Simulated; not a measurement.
# Single-point calculation of Zn30B2S32

- system: Zn30B2S32 (defect cell, 64 atoms in the cell)
- method: DFT, r2SCAN, PAW, plane waves

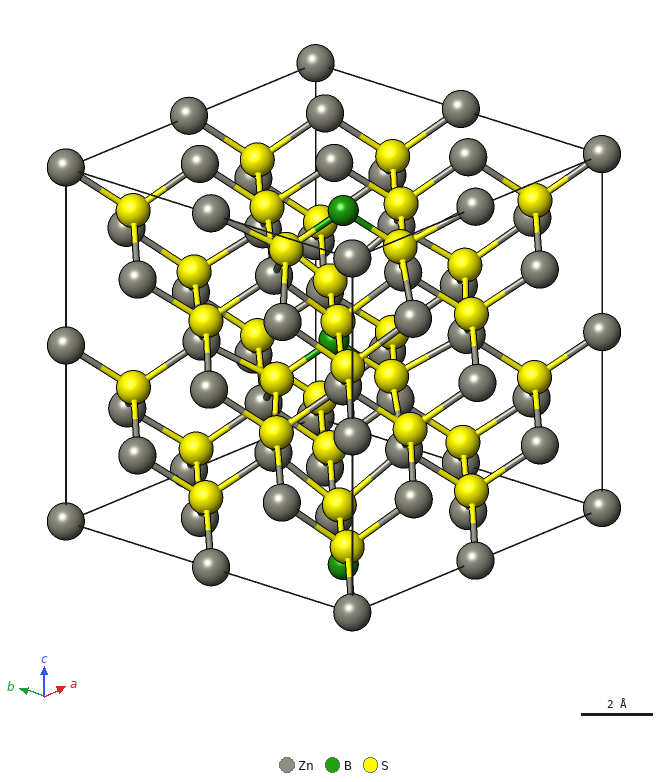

*The structure (ball-and-stick view of the cell of the calculation, seen at an oblique angle). An atom can appear more than once, as a periodic image.*

**Key numbers**

```json
{"quantity": "outcome", "value": "converged"}
{"quantity": "electrons treated", "value": "558"}
{"quantity": "free energy", "value": "−129124.2119 eV"}
{"quantity": "Fermi energy", "value": "9.085 eV"}
{"quantity": "largest force (length of the vector)", "value": "0.107 eV/Å"}
{"quantity": "hardware", "value": "1 × NVIDIA H100 80GB HBM3, 4 threads of AMD EPYC, 45 GiB of memory available, shared host"}
{"quantity": "wall time", "value": "5.7 s (CPU time 14 s)"}
{"quantity": "peak memory", "value": "3.1 GiB"}
```

The k-point mesh is coarse for a cell of this size, so the results may not be converged.

**The input**
```yaml
crystal:
  lattice:
    - [10.712536, 0.000000, 0.000000]
    - [0.000000, 10.712536, 0.000000]
    - [0.000000, 0.000000, 10.712536]
  atoms:
    - { symbol: Zn, position: [0.004124, 0.004299, 0.998904] }
    - { symbol: Zn, position: [0.999780, 0.999914, 0.498510] }
    - { symbol: Zn, position: [0.002801, 0.495964, 0.000437] }
    - { symbol: Zn, position: [0.000248, 0.500845, 0.501599] }
    - { symbol: Zn, position: [0.495838, 0.002956, 0.000356] }
    - { symbol: Zn, position: [0.500720, 0.000488, 0.501581] }
    - { symbol: Zn, position: [0.496168, 0.496346, 0.997174] }
    - { symbol: Zn, position: [0.254674, 0.254867, 0.499493] }
    - { symbol: Zn, position: [0.250391, 0.750953, 0.001478] }
    - { symbol: Zn, position: [0.252291, 0.746984, 0.499971] }
    - { symbol: Zn, position: [0.750821, 0.250589, 0.001395] }
    - { symbol: Zn, position: [0.746922, 0.252402, 0.500054] }
    - { symbol: Zn, position: [0.748671, 0.748672, 0.997946] }
    - { symbol: Zn, position: [0.746088, 0.746208, 0.496722] }
    - { symbol: Zn, position: [0.250189, 0.004342, 0.245717] }
    - { symbol: Zn, position: [0.249139, 0.005989, 0.755671] }
    - { symbol: Zn, position: [0.251308, 0.495276, 0.250884] }
    - { symbol: Zn, position: [0.255465, 0.496526, 0.749457] }
    - { symbol: Zn, position: [0.752092, 0.001647, 0.250769] }
    - { symbol: Zn, position: [0.748634, 0.998807, 0.749463] }
    - { symbol: Zn, position: [0.745459, 0.499859, 0.253783] }
    - { symbol: Zn, position: [0.746664, 0.497718, 0.744939] }
    - { symbol: Zn, position: [0.004215, 0.250235, 0.245687] }
    - { symbol: Zn, position: [0.005973, 0.249242, 0.755734] }
    - { symbol: Zn, position: [0.001600, 0.752211, 0.250798] }
    - { symbol: Zn, position: [0.998680, 0.748796, 0.749535] }
    - { symbol: Zn, position: [0.495224, 0.251326, 0.250804] }
    - { symbol: Zn, position: [0.496303, 0.255638, 0.749542] }
    - { symbol: Zn, position: [0.499809, 0.745689, 0.253724] }
    - { symbol: Zn, position: [0.497594, 0.746889, 0.745064] }
    - { symbol: B, position: [0.498082, 0.498249, 0.496361] }
    - { symbol: B, position: [0.249939, 0.250035, 0.998595] }
    - { symbol: S, position: [0.143245, 0.143317, 0.106881] }
    - { symbol: S, position: [0.128390, 0.128508, 0.624495] }
    - { symbol: S, position: [0.128062, 0.623738, 0.127538] }
    - { symbol: S, position: [0.126757, 0.622067, 0.627616] }
    - { symbol: S, position: [0.623651, 0.128140, 0.127474] }
    - { symbol: S, position: [0.621885, 0.126941, 0.627673] }
    - { symbol: S, position: [0.620629, 0.620743, 0.124160] }
    - { symbol: S, position: [0.605275, 0.605461, 0.604176] }
    - { symbol: S, position: [0.357514, 0.357602, 0.107540] }
    - { symbol: S, position: [0.392124, 0.392307, 0.606951] }
    - { symbol: S, position: [0.375525, 0.873178, 0.127776] }
    - { symbol: S, position: [0.373198, 0.878291, 0.627397] }
    - { symbol: S, position: [0.873008, 0.375629, 0.127792] }
    - { symbol: S, position: [0.878183, 0.373296, 0.627452] }
    - { symbol: S, position: [0.876609, 0.876717, 0.123163] }
    - { symbol: S, position: [0.871496, 0.871627, 0.623218] }
    - { symbol: S, position: [0.374762, 0.125302, 0.375680] }
    - { symbol: S, position: [0.358762, 0.146108, 0.891491] }
    - { symbol: S, position: [0.390668, 0.605021, 0.389461] }
    - { symbol: S, position: [0.374842, 0.625110, 0.874992] }
    - { symbol: S, position: [0.876631, 0.128861, 0.373320] }
    - { symbol: S, position: [0.874635, 0.125279, 0.874900] }
    - { symbol: S, position: [0.875168, 0.624130, 0.374422] }
    - { symbol: S, position: [0.873501, 0.621066, 0.872168] }
    - { symbol: S, position: [0.125118, 0.374891, 0.375676] }
    - { symbol: S, position: [0.146012, 0.358883, 0.891516] }
    - { symbol: S, position: [0.128770, 0.876779, 0.373348] }
    - { symbol: S, position: [0.125156, 0.874795, 0.874935] }
    - { symbol: S, position: [0.604916, 0.390706, 0.389470] }
    - { symbol: S, position: [0.624947, 0.375002, 0.874991] }
    - { symbol: S, position: [0.623991, 0.875318, 0.374476] }
    - { symbol: S, position: [0.621019, 0.873588, 0.872227] }
  symmetry: { detect: false }
kpoints:
  mp_grid: { grid: [1, 1, 1], shift: [0.25, 0.25, 0.25] }
hamiltonian:
  xc: r2scan
scf:
  occupations: { method: fermi_dirac, width: 0.01 }
output:
  forces: true
  eigenvalues: true
  populations: true
  eigenstates: { kpoints: [[0.25, 0.25, 0.25]], e_range: [-6.0, 6.0], localisation: true }
```

Command:
```bash
dft run in.yaml --threads 4 --pin off --max-ram 42750MiB --runs-dir r --events-out ev --progress --plain --backend cuda --devices 0, --max-vram 37GiB
```

**Output**
```
Pseudopotentials: kind: paw
Functional definition: r2SCAN
  parameter k0 = 0.174
  parameter k1 = 0.065
  parameter a1 = 4.9479
  exchange = r2scan_x(k0 = k0, k1 = k1, a1 = a1)
  correlation = r2scan_c
Crystal: 64 atoms, lattice volume = 1229.354 Å³
Basis set: ecut = 500 eV, 31343 PW (Γ), exchange–correlation on 320×320×320 points (64 copies of the dense FFT grid, shifted against one another)
Bands: 343, of which v1, the nominal top of the filled ones, is band 279 counted from 1 (278 counted from 0)
Symmetry: 1 space group operations
k-points: 1
Non-local potential: Zn, projectors of the file, l = 0: 2, l = 1: 2, l = 2: 3, l = 3: 1
Non-local potential: B, projectors of the file, l = 0: 2, l = 1: 2, l = 2: 1
Non-local potential: S, projectors of the file, l = 0: 2, l = 1: 2, l = 2: 2
PAW form: soft (Blöchl's): semilocal exchange-correlation on the pseudo side does not see the compensation charge
PAW frozen core: Zn, regenerated for the run's functional (the file was generated under x = pbe(κ = 0.804, μ = 0.2195149727645171), c = pbe(β = 0.06672455060314922))
PAW frozen core: B, regenerated for the run's functional (the file was generated under x = pbe(κ = 0.804, μ = 0.2195149727645171), c = pbe(β = 0.06672455060314922))
PAW frozen core: S, regenerated for the run's functional (the file was generated under x = pbe(κ = 0.804, μ = 0.2195149727645171), c = pbe(β = 0.06672455060314922))
PAW one-centre angular grid: Zn, 590 points (default); XC on 261 of its mesh's 2673 points in the sphere
PAW one-centre angular grid: B, 302 points (default); XC on 160 Gauss nodes
PAW one-centre angular grid: S, 302 points (default); XC on 160 Gauss nodes
Initial density: superposition of atomic densities (neutral atoms: chi_scale 0, normalization atom), corrected by the library's trained network
Initial wavefunctions: pseudopotential atomic-orbital guess
Functional: x = r2scan, c = r2scan; τ floored in thin density (d = 2e-4 eV/Å³)
SCF iter   1: F=—  HF=-129124.329885 eV  |F-HF|=—  |Δ(HF+E_count)|=         —  Δρ=1.49e-2  dr2=1.71e0  dr2_τ=3.06e-1  ethr=1.77e-3  ⟨swp⟩=6.0  Hψ=1454  notcnv=0  defer=26
preconditioner: auto → Resta (q_TF=auto, 2.392 Å⁻¹)  ε∞=5.9  [insulator: Δε(μ)=0.504 eV  Ē_g=11.347 eV  σ=0.010 eV  W_gap=1.00  n_scr=256 (ndim 8)  ℏωp=25.0 eV  f_vac=0.018  D(μ)=0.00/eV (n_scr^D=0)  ε∞_Penn≈5.9]
SCF iter   2: F=—  HF=-129124.293671 eV  |F-HF|=—  |Δ(HF+E_count)|=   3.62e-2  Δρ=2.65e-3  dr2=1.35e-1  dr2_τ=8.77e-3  ethr=3.07e-4  ⟨swp⟩=3.0  Hψ=653  notcnv=0  defer=56
SCF iter   3: F=—  HF=-129124.229071 eV  |F-HF|=—  |Δ(HF+E_count)|=   6.46e-2  Δρ=3.22e-3  dr2=1.08e-1  dr2_τ=6.05e-4  ethr=2.41e-5  ⟨swp⟩=3.0  Hψ=550  notcnv=0  defer=56
SCF iter   4: F=—  HF=-129124.214592 eV  |F-HF|=—  |Δ(HF+E_count)|=   1.45e-2  Δρ=9.55e-4  dr2=1.74e-2  dr2_τ=1.92e-4  ethr=1.93e-5  ⟨swp⟩=4.0  Hψ=543  notcnv=0  defer=56
SCF iter   5: F=—  HF=-129124.212817 eV  |F-HF|=—  |Δ(HF+E_count)|=   1.77e-3  Δρ=2.28e-4  dr2=1.88e-3  dr2_τ=1.58e-5  ethr=3.12e-6  ⟨swp⟩=2.0  Hψ=385  notcnv=0  defer=56
SCF iter   6: F=—  HF=-129124.211500 eV  |F-HF|=—  |Δ(HF+E_count)|=   1.32e-3  Δρ=1.21e-4  dr2=1.50e-4  dr2_τ=1.54e-6  ethr=3.36e-7  ⟨swp⟩=2.0  Hψ=557  notcnv=0  defer=56
SCF iter   7: F=—  HF=-129124.211456 eV  |F-HF|=—  |Δ(HF+E_count)|=   4.45e-5  Δρ=5.51e-5  dr2=2.83e-5  dr2_τ=3.71e-7  ethr=2.69e-8  ⟨swp⟩=2.0  Hψ=534  notcnv=0  defer=56
SCF iter   8: F=—  HF=-129124.211941 eV  |F-HF|=—  |Δ(HF+E_count)|=   4.86e-4  Δρ=1.27e-5  dr2=2.82e-6  dr2_τ=7.22e-8  ethr=5.08e-9  ⟨swp⟩=2.0  Hψ=588  notcnv=0  defer=56
SCF iter   9: F=—  HF=-129124.211942 eV  |F-HF|=—  |Δ(HF+E_count)|=   5.92e-7  Δρ=4.66e-6  dr2=3.31e-7  dr2_τ=9.49e-9  ethr=5.06e-10  ⟨swp⟩=2.0  Hψ=553  notcnv=0  defer=56
SCF iter  10: F=-129124.211942 eV  HF=-129124.211942 eV  |F-HF|=4.28e-8  |Δ(HF+E_count)|=   7.50e-8  Δρ=2.31e-6  dr2=5.74e-8  dr2_τ=9.95e-10  ethr=1.79e-11  ⟨swp⟩=14.0  Hψ=2019  notcnv=0
SCF 1 converged in 10 iterations: F = -129124.211942 eV  dr2 = 5.74e-8
  greatest PAW one-centre occupation: 0.984 electrons in one spin orbital (limit 2), on the Zn atom at site 26 (counted from 0), in its partial waves of l = 2
```

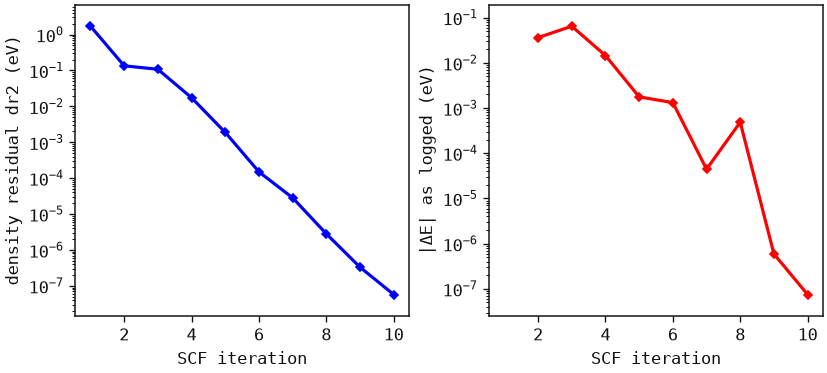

*Convergence of the self-consistent field: density residual dr2 and size of the energy change against the SCF iteration.*

The residual falls at every step.

```
NSCF: frozen V_eff on 1 k-points
SCF converged after 10 iterations
Free energy (F): -129124.211942 eV
Harris-Foulkes:  -129124.211942 eV  (|F-HF|=4.28e-8)
Internal energy: -129124.211942 eV  (E = F + TS)
E sigma→0 (E₀):  -129124.211942 eV
Fermi energy:    9.085133 eV
--- Per-component energies (eV) ---
  E_band       = -19.982344
  E_kinetic    = 7425.257817
  E_local      = -61695.946739  (includes V_loc(G=0)·N_el)
  E_nonlocal   = 19476.532276
  E_hartree    = 25871.022717
  E_xc         = -6715.554933
  E_vxc        = -4712.857201  (∫ρ·V_xc dr)
  E_paw        = -75171.214073  (= ΣΔE_a)
  E_vpaw       = -12488.079697  (= ΣTr[D̂ρ^β])
  E_aug_tail   = -0.001624  (compensation charges beyond the density's cutoff)
  E_vtau       = 233.049034  (kinetic-family band-sum trace: ∫τ·v_τ [+ j·A + Jᵃ·Aᵃ] dr)
  E_ewald      = -38305.279401
  E_core_change = -9.027982  (= ΣΔE_core)
  E_smearing   = -0.000000  (= −TS)
  E_closure    = -0.000000  (closes the sum)
  Σ components = -129124.211942   (vs F -129124.211942, Δ=0.00e0)
--- Forces (eV/Å), atoms counted from 1 ---
  atom   1  Zn     0.01133854     0.01040292     0.02384184
  atom   2  Zn     0.00643489     0.00653916    -0.02535960
  atom   3  Zn     0.00614817    -0.01331591    -0.03639875
  atom   4  Zn     0.01197987    -0.00524566    -0.00177996
  atom   5  Zn    -0.01149439     0.00389797    -0.03478783
  atom   6  Zn    -0.00615029     0.00904265     0.00015611
  atom   7  Zn    -0.00745367    -0.00859840     0.00973980
  atom   8  Zn     0.00828563     0.00624965     0.01128461
  atom   9  Zn     0.00751196    -0.00145536    -0.00164550
  atom  10  Zn    -0.00371809    -0.02834713    -0.05363632
  atom  11  Zn    -0.00146486     0.00387791     0.00102507
  atom  12  Zn    -0.03036488    -0.00503793    -0.05660114
  atom  13  Zn     0.00058101     0.00311833    -0.01202172
  atom  14  Zn     0.00466501     0.00441255    -0.00404435
  atom  15  Zn    -0.05964795     0.00793996    -0.00292967
  atom  16  Zn     0.02380455     0.01044384     0.00696656
  atom  17  Zn     0.00917712     0.00912190     0.00665174
  atom  18  Zn    -0.02699428    -0.03284917    -0.02440487
  atom  19  Zn     0.00236052     0.00912021     0.00696595
  atom  20  Zn    -0.00228986     0.00941520     0.00384849
  atom  21  Zn    -0.00496050    -0.04625676     0.01501998
  atom  22  Zn     0.00625723    -0.00657375     0.01346271
  atom  23  Zn     0.00810535    -0.05711692    -0.00333097
  atom  24  Zn     0.00696688     0.02426006     0.00715623
  atom  25  Zn     0.00690074     0.00383430     0.00599489
  atom  26  Zn     0.00999026    -0.00198557     0.00066012
  atom  27  Zn     0.00844783     0.01251288     0.00900046
  atom  28  Zn    -0.03131383    -0.02665777    -0.02824653
  atom  29  Zn    -0.04725079    -0.00806464     0.01623166
  atom  30  Zn    -0.00760164     0.00485945     0.00961550
  atom  31  B     -0.00533511    -0.01039051    -0.00906174
  atom  32  B     -0.01576053    -0.01436884    -0.03993238
  atom  33  S     -0.04432818    -0.04207244     0.08147303
  atom  34  S     -0.00730414    -0.00866146     0.00500626
  atom  35  S     -0.00219303     0.00201137     0.00594282
  atom  36  S      0.00841403     0.00697718    -0.00690871
  atom  37  S      0.00396419    -0.00211971     0.00480151
  atom  38  S      0.00733439     0.00867195    -0.00730376
  atom  39  S     -0.00386556    -0.00344076    -0.00217465
  atom  40  S      0.05182961     0.04980448     0.05307597
  atom  41  S      0.05813782     0.05847684     0.06749461
  atom  42  S     -0.03392000    -0.03610253     0.06156492
  atom  43  S      0.01392848     0.00506726    -0.01305555
  atom  44  S      0.00421359     0.00043731     0.00959905
  atom  45  S      0.00702806     0.01390224    -0.01164299
  atom  46  S      0.00129231     0.00386175     0.00953375
  atom  47  S     -0.00802588    -0.01124727    -0.01302079
  atom  48  S     -0.00745930    -0.00827223     0.00564747
  atom  49  S      0.01652259     0.01081076     0.00605982
  atom  50  S      0.04469728    -0.03296680    -0.00350565
  atom  51  S     -0.05506378     0.07810642    -0.03477183
  atom  52  S      0.00905341     0.00755714     0.00062092
  atom  53  S      0.01067420    -0.00498177     0.00725446
  atom  54  S      0.00129924    -0.01084276    -0.00264385
  atom  55  S     -0.00402697     0.00931965    -0.00010129
  atom  56  S     -0.02158741     0.01900639    -0.00372609
  atom  57  S      0.00979513     0.01748337     0.00511760
  atom  58  S     -0.03281670     0.04704020    -0.00269030
  atom  59  S     -0.00537077     0.01091524     0.00502198
  atom  60  S     -0.01219921    -0.00029804    -0.00232351
  atom  61  S      0.07512789    -0.05139583    -0.03059663
  atom  62  S      0.00688049     0.01204076    -0.00052040
  atom  63  S      0.01083822    -0.00242957    -0.00205587
  atom  64  S      0.01999177    -0.01941499    -0.00462240
  max |Σ_I F_I| component: 2.88e-5 eV/Å
--- Band table (eV) ---
  k-point 0: bands = ["-8.8169", "-8.7356", "-7.8118", "-7.6753", "-7.6587", "-7.4852", "-7.4631", "-7.4585", "-7.3820", "-7.3444", ... 133 levels left out ..., "-0.2899", "-0.2836", "-0.2762", "-0.2760", "-0.2671", "-0.2661", "-0.2618", "-0.2529", "-0.2507", "-0.2461", "-0.2409", "-0.2381", "-0.2340", "-0.2272", "-0.2254", "-0.2251", "-0.2164", "-0.2115", "-0.2096", "-0.2057", "-0.2055", "-0.1994", "-0.1933", "-0.1904", "-0.1860", "-0.1801", "-0.1787", "-0.1677", "-0.1569",
      "-0.1537", "-0.1200", "-0.1087", "-0.1086", "-0.0768", "-0.0354", "-0.0305", "0.0008", "0.0266", "0.0477", "0.0482", "0.1092", "0.3777", "0.3839", "0.4700", "0.6389", "0.7292", "0.7815", "0.9146", "0.9273", "0.9818", "1.0449", "1.0461", "1.1008", "1.1030", "1.1277", "1.2002", "1.2080", "1.2471", "1.2961", "1.3758", "1.4401", "1.5640", "1.6880", "1.8817", "1.9826", "2.0256", "2.0566", "2.1484", "2.1559",
      "2.1846", "2.2932", "2.4503", "2.4814", "2.6034", "2.6493", "2.7662", "2.7800", "2.8617", "2.8803", "2.9811", "3.0205", "3.0252", "3.1342", "3.1796", "3.1961", "3.2443", "3.2804", "3.3110", "3.3814", "3.4047", "3.4564", "3.4751", "3.4979", "3.5630", "3.5722", "3.6091", "3.6278", "3.6350", "3.7297", "3.7733", "3.8764", "3.9041", "3.9048", "3.9483", "4.0234", "4.0373", "4.1000", "4.1065", "4.1819",
      "4.1914", "4.2169", "4.2467", "4.3040", "4.3109", "4.3579", "4.3660", "4.3771", "4.4415", "4.4912", "4.5071", "4.5404", "4.5585", "4.6674", "4.7310", "4.7777", "4.7968", "4.8362", "4.9116", "4.9326", "4.9563", "5.0623", "5.0658", "5.1773", "5.4460", "5.4553", "8.8512", "9.3192", "9.3691", "9.3734", "9.4849", "9.5910", "9.6292", "9.7492", "9.8392", "9.9805", "10.0391", "10.0651", "10.2006", "10.2532",
      "10.2638", "10.2640", "10.3085", "10.3965", "10.4550", "10.4951", "10.5067", "10.5796", "10.6273", "10.6505", "10.6789", "10.7062", "10.7717", "10.8523", "10.9353", "10.9640", "10.9785", "11.0363", "11.0382", "11.0551", "11.0943", "11.1443", "11.1575", "11.1843", "11.3542", "11.4485", "11.4973", "11.5407", "11.7320", "11.8252", "11.8351", "11.9313", "11.9403", "11.9980", "12.0162", "12.0320", "12.0516", "12.0919", "12.1748", "12.2189",
      "12.2902", "12.2918", "12.3273", "12.3965", "12.4264", "12.5418", "12.5790", "12.6240", "12.6629", "12.6829", "12.7672"]
--- Löwdin populations: 64 sites ---
  site symbol       q [e]
     0     Zn     10.7044
     1     Zn     10.7414
     2     Zn     10.7721
     3     Zn     10.6910
     4     Zn     10.7721
     5     Zn     10.6909
     6     Zn     10.6969
     7     Zn     10.6963
     8     Zn     10.6918
     9     Zn     10.7708
    10     Zn     10.6917
    11     Zn     10.7707
    12     Zn     10.7282
    13     Zn     10.7050
    14     Zn     10.7360
    15     Zn     10.7051
    16     Zn     10.7086
    17     Zn     10.7633
    18     Zn     10.7006
    19     Zn     10.7085
    20     Zn     10.7253
    21     Zn     10.7072
    22     Zn     10.7361
    23     Zn     10.7051
    24     Zn     10.7006
    25     Zn     10.7085
    26     Zn     10.7086
    27     Zn     10.7631
    28     Zn     10.7253
    29     Zn     10.7072
    30      B      3.2081
    31      B      3.2024
    32      S      6.6228
    33      S      7.1208
    34      S      7.1205
    35      S      7.1171
    36      S      7.1205
    37      S      7.1171
    38      S      7.1191
    39      S      6.6229
    40      S      6.6376
    41      S      6.6350
    42      S      7.1177
    43      S      7.1220
    44      S      7.1177
    45      S      7.1220
    46      S      7.1140
    47      S      7.1120
    48      S      7.1280
    49      S      6.6086
    50      S      6.6216
    51      S      7.1287
    52      S      7.1050
    53      S      7.1221
    54      S      7.1216
    55      S      7.1078
    56      S      7.1280
    57      S      6.6086
    58      S      7.1050
    59      S      7.1220
    60      S      6.6223
    61      S      7.1286
    62      S      7.1216
    63      S      7.1079
  spilling = 0.010988 (of n_electrons = 558.000000)
```

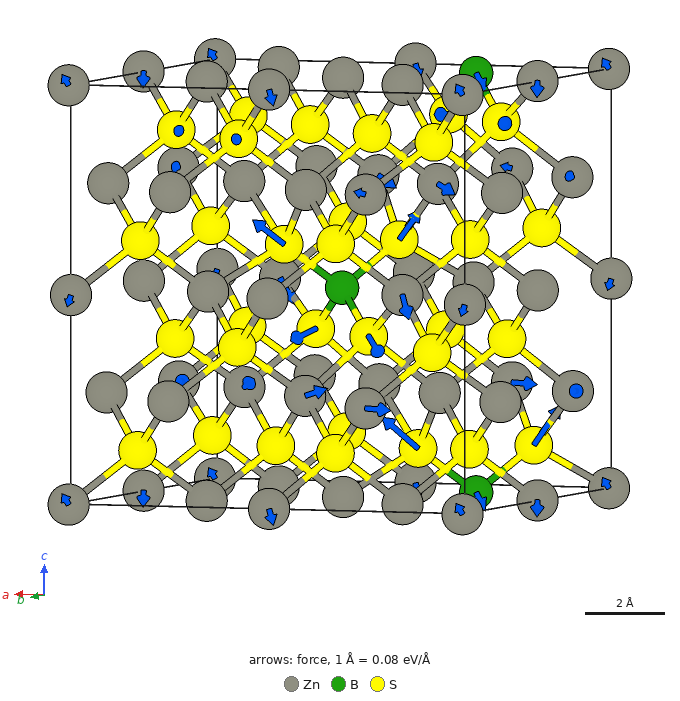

*Forces on the atoms as blue arrows (ball-and-stick view of the cell of the calculation, seen at an oblique angle); the smallest are left out.*

The largest act on S41 (0.11 eV/Å); S33, S51, S61 (0.10 eV/Å); S40 (0.09 eV/Å); S42 (0.08 eV/Å), among others. Atoms are counted from 1 in the order of the input and aren't labelled in the picture. 
